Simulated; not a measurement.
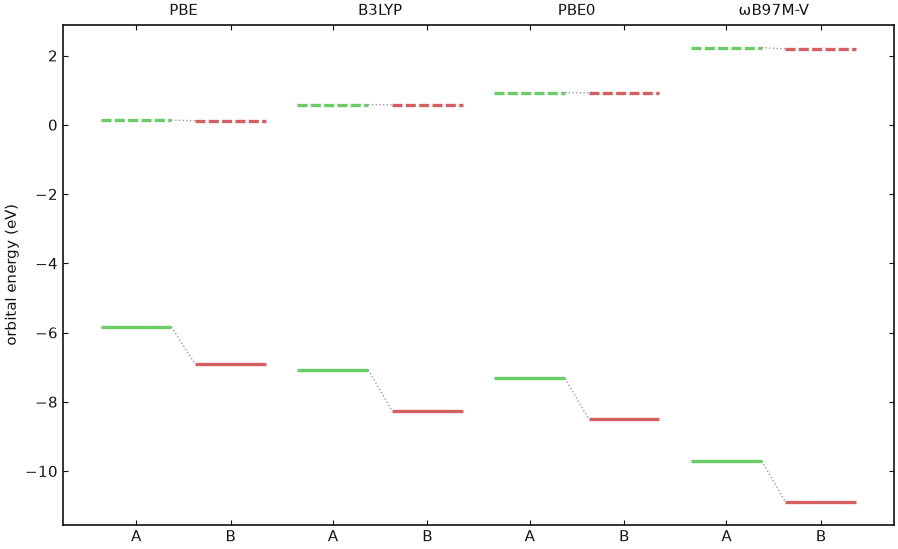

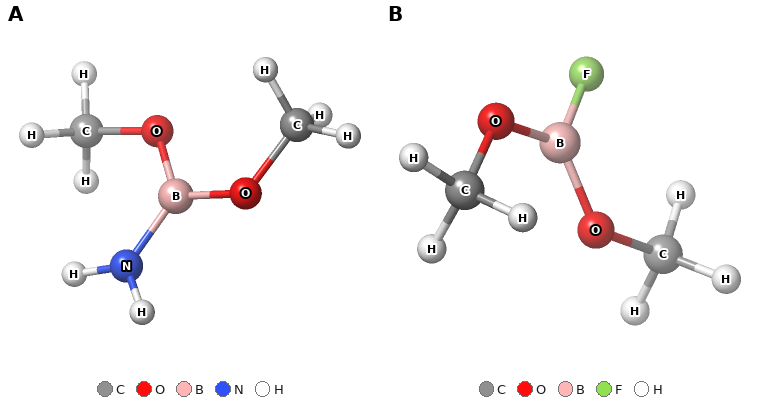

One change: A, C₂H₈BNO₂ (SMILES COB(N)OC), becomes B, C₂H₆BFO₂ (SMILES COB(F)OC). NH₂ on B is replaced by F. HOMO (solid) and LUMO (dashed) computed in def2-TZVPP at PBE0-D4/def2-TZVP geometries, both minima by their frequencies, gas phase. Empty levels above zero depend strongly on the basis.

What does the change do to HOMO and LUMO?

Answer. PBE: the HOMO falls by 1.07 eV, the LUMO falls by 0.02 eV, and the separation goes from 5.97 to 7.03 eV. B3LYP: the HOMO falls by 1.18 eV, the LUMO hardly moves, and the separation goes from 7.66 to 8.83 eV. PBE0: the HOMO falls by 1.18 eV, the LUMO hardly moves, and the separation goes from 8.25 to 9.42 eV. ωB97M-V: the HOMO falls by 1.18 eV, the LUMO falls by 0.04 eV, and the separation goes from 11.94 to 13.09 eV.

Do the functionals agree on the effect?

Answer. They agree on the direction for both levels; the HOMO shift lies between −1.18 and −1.07 eV and the LUMO shift between −0.04 and −0.01 eV, while the separations themselves differ by up to 6.1 eV between functionals.

Caveats: one conformer of each flexible molecule.
